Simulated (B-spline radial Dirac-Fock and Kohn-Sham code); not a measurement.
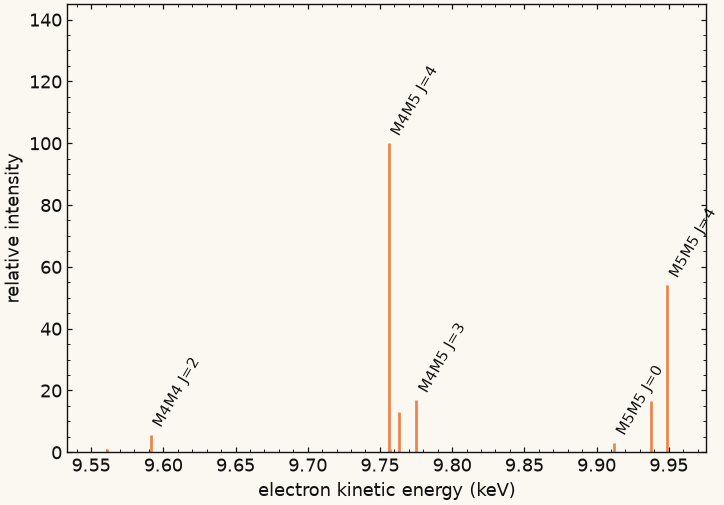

The Auger multiplet of an L3 hole with both final holes in M45, lines labelled by the leading pair of holes and J, as sticks. Kinetic energies count from the vacuum level; very weak lines are left out. Lines are named by their largest jj component, which in light atoms can differ from the customary names. Species: atomic U, configuration [Rn] 5f1 6d3 7s2, which is not the ground configuration. Level of theory: Dirac–Fock ΔSCF energies in intermediate coupling of the two holes, Coulomb rates, valence shells as spectators; calculated with a radial B-spline solver.

Q: How wide is the L3 level from this decay?

A: 1.40 eV from this multiplet.

Q: Which line is strongest?

A: L3-M4M5 J=4 at 9.756 keV, 47 % of the multiplet.
